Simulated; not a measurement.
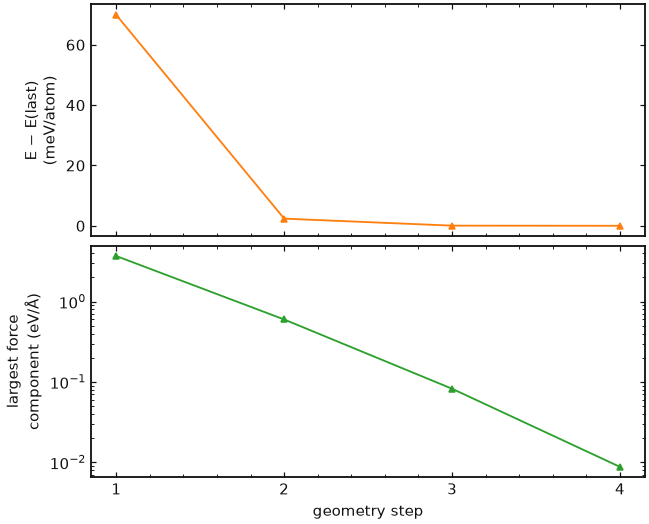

Simulated data, not a measurement (program: the program).

History of a geometry optimisation. Only the atoms move.

```
crystal:
  lattice:
    - [15.0, 0.0, 0.0]
    - [0.0, 15.5, 0.0]
    - [0.0, 0.0, 16.0]
  atoms:
    - { symbol: F, position: [0.4767982093, 0.4990469909, 0.4839208543] }
    - { symbol: H, position: [0.5232017907, 0.5009530091, 0.5160791457] }
  symmetry: { detect: false }
basis:
  ecutwfc: 420
kpoints:
  mp_grid: { grid: [1, 1, 1] }
hamiltonian:
  xc: pbe
scf:
  occupations: { method: gaussian, width: 0.005 }
output:
  forces: true
  eigenvalues: true
relax:
  adjacent_minimum: "off"
  f_tol: 0.01
  max_steps: 80
```

How did the optimisation end?

The optimisation met its thresholds at geometry 4, counting the start as the first. The energy fell by about 70 meV/atom from the first step to the last. The largest force component goes from about 3.7 eV/Å at the start to 9 × 10⁻³ eV/Å at the end.

Timing: the PBE relaxation behind this (2 atoms in its input) took 41 s of wall time on one thread (processor not recorded). The program was a development build.
